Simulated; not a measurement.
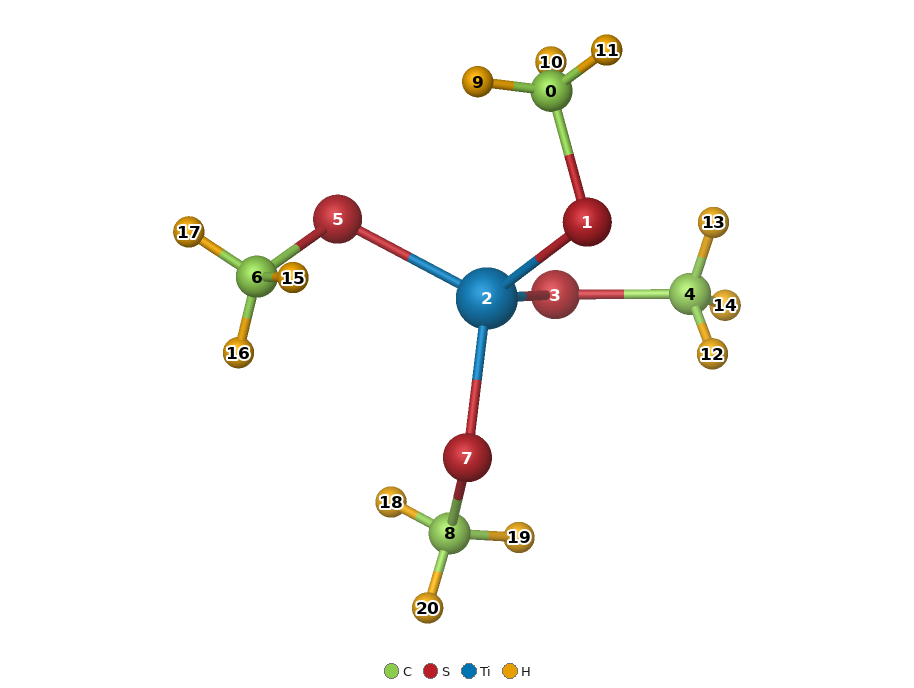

The picture shows the input geometry. Atoms are numbered from 0, in the order of the input.

Input:

```yaml
crystal:
  periodic: [false, false, false]
  atoms:
    - {symbol: C, position_ang: [-1.612576, -1.694721, 2.295140]}
    - {symbol: S, position_ang: [-0.219188, -0.527760, 2.198348]}
    - {symbol: Ti, position_ang: [-0.006804, -0.003740, 0.002948]}
    - {symbol: S, position_ang: [-1.308398, 1.769714, -0.544821]}
    - {symbol: C, position_ang: [-1.435216, 2.775573, 0.966773]}
    - {symbol: S, position_ang: [-0.690875, -1.713168, -1.319642]}
    - {symbol: C, position_ang: [0.777884, -2.754977, -1.584265]}
    - {symbol: S, position_ang: [2.188919, 0.459085, -0.319377]}
    - {symbol: C, position_ang: [2.246973, 1.678307, -1.669477]}
    - {symbol: H, position_ang: [-1.332139, -2.648529, 1.852628]}
    - {symbol: H, position_ang: [-2.485240, -1.298740, 1.778727]}
    - {symbol: H, position_ang: [-1.850330, -1.832233, 3.350071]}
    - {symbol: H, position_ang: [-0.449325, 2.973480, 1.383651]}
    - {symbol: H, position_ang: [-2.044444, 2.261178, 1.707334]}
    - {symbol: H, position_ang: [-1.905954, 3.719591, 0.692011]}
    - {symbol: H, position_ang: [1.249488, -3.006201, -0.635867]}
    - {symbol: H, position_ang: [1.494145, -2.236389, -2.218502]}
    - {symbol: H, position_ang: [0.444782, -3.669976, -2.074311]}
    - {symbol: H, position_ang: [1.671151, 1.333688, -2.526581]}
    - {symbol: H, position_ang: [1.851287, 2.632756, -1.327882]}
    - {symbol: H, position_ang: [3.291258, 1.793763, -1.960104]}
basis:
  gaussian: {orbitals: def2-SVP}
hamiltonian: {xc: {name: r2SCAN}}
md: {timestep: 1 fs, n_steps: 20, ensemble: nve, temperature: 500, initial_velocities: maxwell_boltzmann, seed: 122}
```

Command:

```sh
dft run in.yaml --threads 4 --pin off --events-out ev --progress --plain --max-ram 46080MiB --backend cuda --devices 0, --max-vram 37GiB
```

What the program printed (its end):

```
mean field -70778.70219980 eV, -2601.0693303151 hartree, gradient 2.0e-5 eV, S^2 0.000000; 0 other end points of the search recorded, 0 dependent functions left out
the calculation of the forces begins
reference -70778.70222981 eV, -2601.0693314181 hartree; 61, 61 occupied and 158, 158 virtual orbitals, 2528 factors
md step    19: t =    19.00 fs  T =   256.2 K  F+E_penalty+E_count = -70778.70219980 eV  E_kin = 0.629319 eV  conserved = -70778.07288101 eV  (36 SCF iters)
these checks for a lower state are left out or cut short: starts, cluster_reference, orbital_swaps, neighbouring_geometries, increment
2528 factors; their error is unknown
mean field -70778.85321787 eV, -2601.0748801269 hartree, gradient 1.9e-5 eV, S^2 0.000000; 0 other end points of the search recorded, 0 dependent functions left out
the calculation of the forces begins
reference -70778.85324790 eV, -2601.0748812306 hartree; 61, 61 occupied and 158, 158 virtual orbitals, 2528 factors
2528 factors; their error is unknown
mean field -70778.85321787 eV, -2601.0748801269 hartree, gradient 1.8e-5 eV, S^2 0.000000; 1 other end points of the search recorded, 0 dependent functions left out
the calculation of the forces begins
reference -70778.85324790 eV, -2601.0748812306 hartree; 61, 61 occupied and 158, 158 virtual orbitals, 2528 factors
md step    20: t =    20.00 fs  T =   314.1 K  F+E_penalty+E_count = -70778.85321787 eV  E_kin = 0.771384 eV  conserved = -70778.08183364 eV  (26 SCF iters)
Total energy: -70778.85324790 eV, -2601.0748812306 hartree
Atom 0 at    -1.647813    -1.745934     2.191105 Å, force     0.729749    -0.806309     0.938382 eV/Å
Atom 1 at    -0.227714    -0.541792     2.140369 Å, force    -0.623342    -0.706409     1.508134 eV/Å
Atom 2 at     0.024014    -0.024253     0.043304 Å, force     0.695159     1.374001    -0.881199 eV/Å
Atom 3 at    -1.202839     1.796614    -0.572089 Å, force    -0.291020    -0.072903     0.263617 eV/Å
Atom 4 at    -1.541677     2.743516     0.957420 Å, force     0.898014     0.477011     0.888084 eV/Å
Atom 5 at    -0.705332    -1.642667    -1.254691 Å, force     0.115811    -1.308735    -0.721424 eV/Å
Atom 6 at     0.758492    -2.750348    -1.491952 Å, force    -0.022668     1.035046    -1.108983 eV/Å
Atom 7 at     2.232508     0.458763    -0.321453 Å, force    -0.014477     0.136042    -0.195995 eV/Å
Atom 8 at     2.038822     1.644276    -1.718949 Å, force    -0.278089     0.011842    -0.632596 eV/Å
Atom 9 at    -1.461638    -2.576065     1.465975 Å, force    -0.302316     0.561631     0.453401 eV/Å
Atom 10 at    -2.582385    -1.233014     2.041853 Å, force    -0.608116     0.458397    -0.719156 eV/Å
Atom 11 at    -1.765889    -2.135231     3.238758 Å, force     0.559220     0.071783    -0.618681 eV/Å
Atom 12 at    -0.571281     3.172418     1.342270 Å, force    -0.669865    -0.313737    -0.325845 eV/Å
Atom 13 at    -1.961314     2.145330     1.803813 Å, force     0.002108     0.183059    -0.709923 eV/Å
Atom 14 at    -2.181776     3.606956     0.705692 Å, force    -0.100908    -0.257535     0.029029 eV/Å
Atom 15 at     1.233602    -3.118844    -0.619964 Å, force     0.118076    -0.511499     1.591613 eV/Å
Atom 16 at     1.560014    -2.247299    -2.025485 Å, force     0.187675     0.737068    -0.219430 eV/Å
Atom 17 at     0.517820    -3.560297    -2.152680 Å, force    -0.733947    -0.885818    -0.323440 eV/Å
Atom 18 at     1.495231     1.178463    -2.575881 Å, force    -0.370672     0.299633     0.681963 eV/Å
Atom 19 at     1.586521     2.595170    -1.361994 Å, force    -0.009495    -0.516919    -0.310487 eV/Å
Atom 20 at     2.989357     1.870132    -2.205362 Å, force     0.719103     0.034351     0.412934 eV/Å
Dipole moment:    -0.110943    -0.124878     0.057616 e Å
```

Self-consistency was reached.

Cost: the run behind this (21 atoms in its input) took 44 s (wall time) on one NVIDIA H100 GPU, with 4 threads of AMD EPYC 7R13. The host and GPU were shared with other jobs. The program was a development build.
